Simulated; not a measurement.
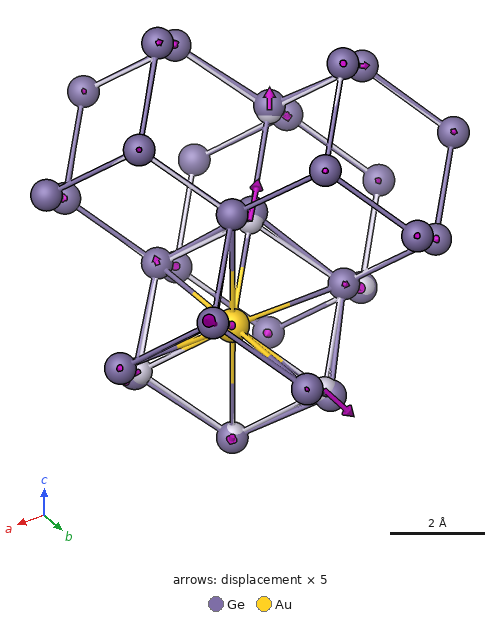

This is a relaxation of a defect cell of composition Ge₆₄Au (cell charge −1). The starting structure is drawn faded, the final one solid; purple arrows show the displacements, 5 times their true length.

A ball-and-stick model of the atoms within 5.0 Å of the atom that moves most (axes of the cell of the calculation (origin shifted)), seen from a free direction.

Level of theory: DFT, PBEsol, PAW, plane waves. Set-up: plane-wave cutoff 420 eV; k-point mesh 1 × 1 × 1; mesh shifted by (0.25, 0.25, 0.25); no spin polarisation; atoms relaxed in a fixed cell; force threshold 0.03 eV/Å; at most 80 steps.

### Which element moves most?

Germanium: up to 0.21 Å, against 0.04 Å for gold.

### What did the optimiser do to the structure, and how much energy did it gain?

The atom that moves furthest is a Ge atom (0.21 Å roughly along [−1 −1 1]). Largest moves by element: Ge 0.21 Å, Au 0.04 Å. The lattice vectors keep their values. Among the contacts that change: Au–Ge 2.402 → 2.621 Å, Au–Ge 2.418 → 2.626 Å, Au–Ge 2.479 → 2.629 Å, Ge–Ge 2.428 → 2.563 Å. Bond angles that change, for instance: Ge–Ge–Ge 107.0° → 114.8°, Ge–Ge–Ge 108.4° → 115.9°, Ge–Ge–Ge 109.0° → 115.7°. Over 4 geometry steps the energy falls by 1.131 eV per cell of the calculation. Largest force component: 1.8 eV/Å at the start, 0.016 eV/Å at the end. The run took 6.3 s on 1 × NVIDIA GB200 with 8 threads of Arm Neoverse-V2, peak memory 2.1 GiB.

Limits of the set-up: the cell is charged, on a uniform background, and energies carry no finite-size correction.
